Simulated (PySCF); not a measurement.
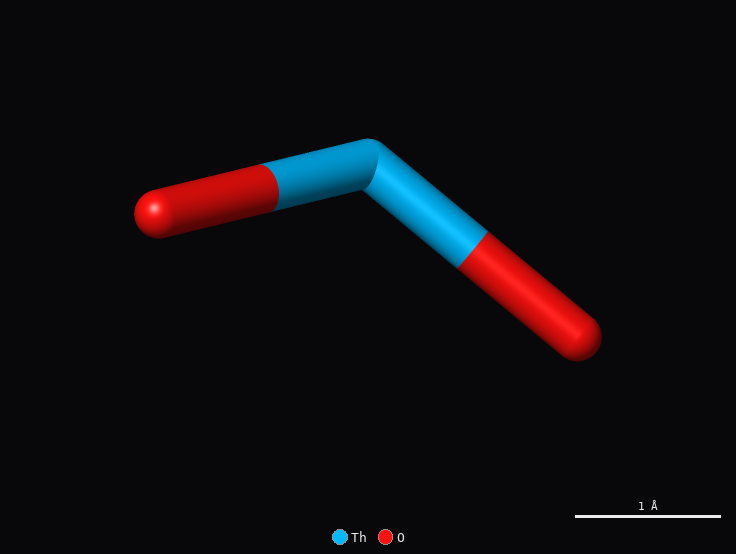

Rendered structure (stick style). Every bond is drawn as one stick, whatever its order.

Charge 0, singlet.

What is the molecular formula?

ThO2, 3 atoms: 1 thorium and 2 oxygen.

Count the bonded pairs by element.

2 O–Th. Sticks follow a distance rule.

Which point group does it belong to?

C2v.

More results for the same structure follow; atom numbers are the same in all pictures, views and colours differ. Computed geometry: PBE0/RSC97/def2-TZVP with core potentials optimisation.

Geometry

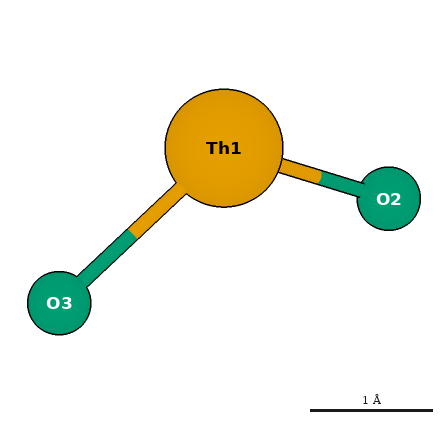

Numbered structure.

Give the bond lengths.

```tsv
bond	length (Å)
Th1–O2	1.885
Th1–O3	1.885
```

Charges

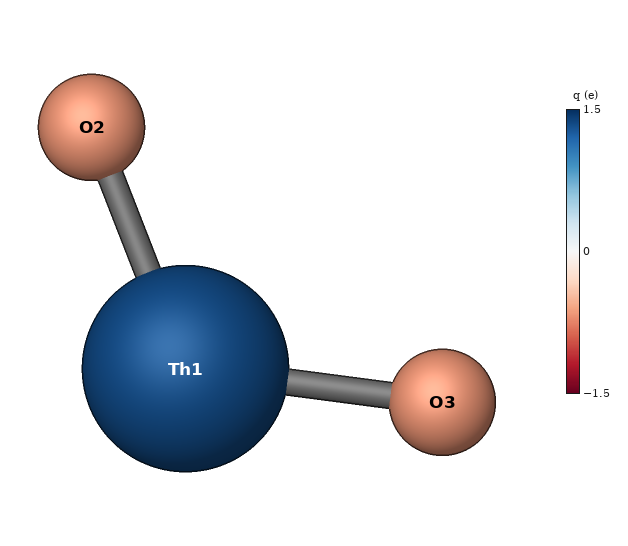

Atoms are coloured by their Mulliken charges. Properties computed with RKS-based PBE0, Th Stuttgart RSC 1997 with ECP60, O def2-TZVP; scalar-relativistic core potentials; density fitting (PySCF 2.14.0).

List the Mulliken charges.

```
atom  value (e)
 Th1       1.32
  O2      −0.66
  O3      −0.66
```

Vibrations

Harmonic vibrations computed with RKS-based PBE0, Th Stuttgart RSC 1997 with ECP60, O def2-TZVP; scalar-relativistic core potentials; density fitting (PySCF 2.14.0) at a stationary point of the same level.

List the wavenumbers.

3 modes: 151, 791, 843 cm⁻¹.

Dipole moment

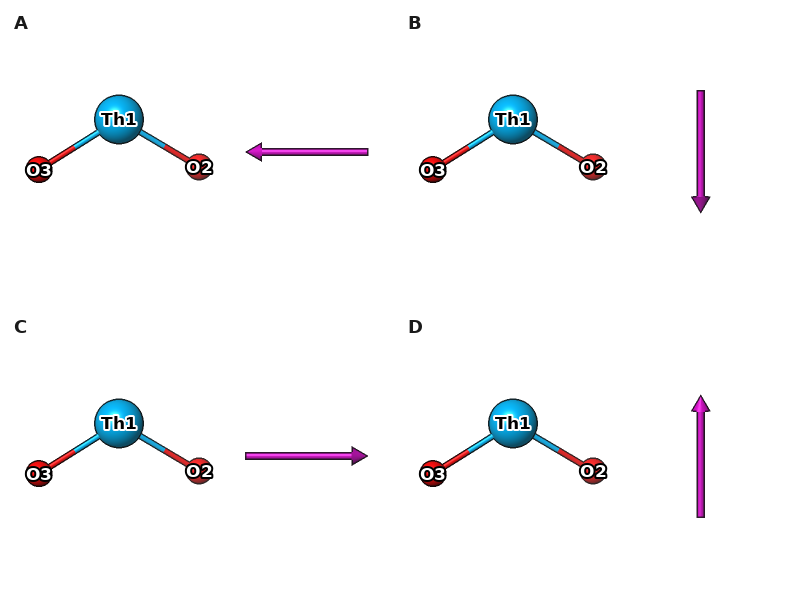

The same molecule four times, each with an arrow. Properties computed with RKS-based PBE0, Th Stuttgart RSC 1997 with ECP60, O def2-TZVP; scalar-relativistic core potentials; density fitting (PySCF 2.14.0).

Which arrow points along the dipole moment, from the negative to the positive end?

D. The dipole moment is 6.66 D; it points from the side of O2, O3 to the side of Th1 (the outermost atoms at the two ends).

Mulliken values depend strongly on the basis set and can even reverse the polarity of a bond. The search tried a few shapes and spins; others may lie lower.

Time and hardware: the PySCF run behind this (3 atoms in its input) took 47 s of wall time on 4 threads of Arm Neoverse V2. The host was shared with other jobs, which can slow a run.
